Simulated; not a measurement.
# WSe: what the fields show

The calculation's input:

```
crystal:
  lattice:
    - [0.0, 2.8388664208, 2.8388664208]
    - [5.6777328417, 2.8388664208, 2.8388664208]
    - [5.6777328417, 5.6777328417, 0.0]
  atoms:
    - { symbol: W, position: [0.0, 1.0, 1.0], spin: 1.0 }
    - { symbol: Se, position: [0.25, 0.25, 0.0] }
    - { symbol: W, position: [0.0, 1.0, 0.5], spin: -1.0 }
    - { symbol: Se, position: [0.25, 0.25, 0.5] }
basis:
  ecutwfc: 420
kpoints:
  mp_grid: { grid: [12, 12, 6] }
hamiltonian:
  xc: pbe
  hubbard: { sites: [{ species: W, l: d, u_eff: 6.0 }] }
scf:
  occupations: { method: gaussian, width: 0.05 }
output:
  forces: true
  stress: true
  eigenvalues: true
  populations: true
  write_density: true
  write_potential: true
  elf: true
  volumetric_format: npy
magnetization:
  spin_polarized: true
```

Run with:

```sh
dft run input.yaml --threads 1 --pin off --max-ram 2560MiB --backend cpu --events-out ev --progress --plain --runs-dir out
```

Below, planes, directions and counts refer to the cell of the magnetic structure (a = 4.01 Å, b = 4.01 Å, c = 5.68 Å, α = 90.00°, β = 90.00°, γ = 90.00°).

Space group F-43m (the run itself found P-4m2); started from the zinc blende prototype, which need not be the ambient phase; computed pressure about 21 GPa in this cell; the SCF solution may not be the lowest one; Hubbard U of 6 eV on W d only; the program warned that a lower state may break the symmetry and another magnetic order may lie lower; spin-polarised.

The calculation used an electronic-structure code, DFT PBE+U, scalar-relativistic, plane waves, PAW.

The density is the valence pseudo-density of a PAW calculation; it isn't the true density close to the nuclei.

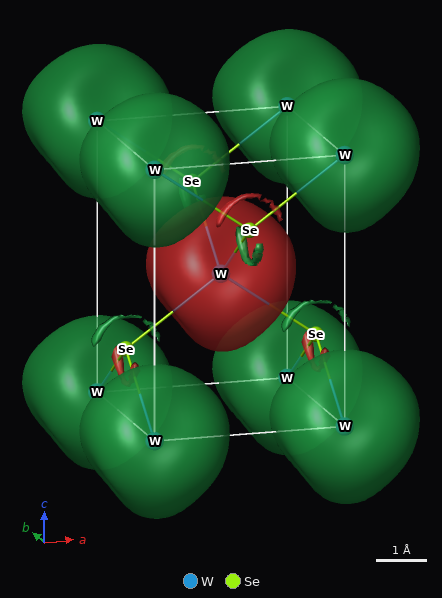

Figure 1. Isosurfaces of the spin density (up minus down) at +0.06 (green) and −0.06 e/Å³ (red), seen slightly off an axis. Sticks mark near contacts.

Q: Where is the spin, and how is it ordered?

A: The largest spin moments sit on W: +2.2 μB and −2.2 μB in one cell of 4 atoms: antiferromagnetic in this solution, which needn't be the ground state, with some nearest magnetic neighbours parallel and some opposed. The cell of the calculation (4 atoms) carries 0.0 μB of net spin moment.

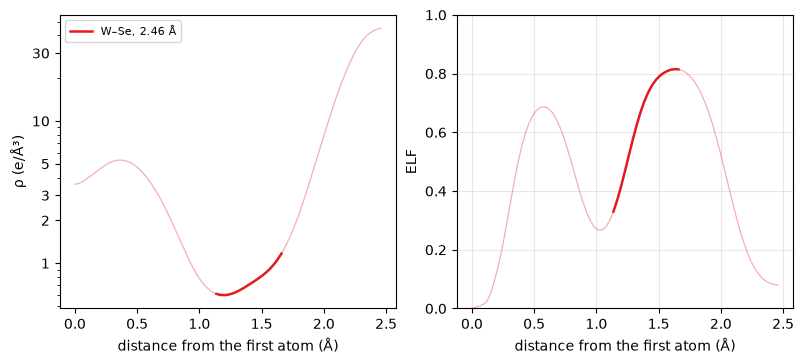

Figure 2. Valence charge density (pseudo) and ELF along straight lines between neighbouring atoms. Thin, pale parts lie inside the atomic spheres.

Q: What can be read from the curves?

A: W–Se (2.46 Å): ρ at the midpoint is about 0.6 e/Å³; the ELF is about 0.45 at the midpoint.

Run time: the PBE+U single point behind this (4 atoms in its input) took 2.4 min on one thread of Arm Neoverse V1, with a peak memory of 1.1 GiB. The host was shared, and the program was a development build.
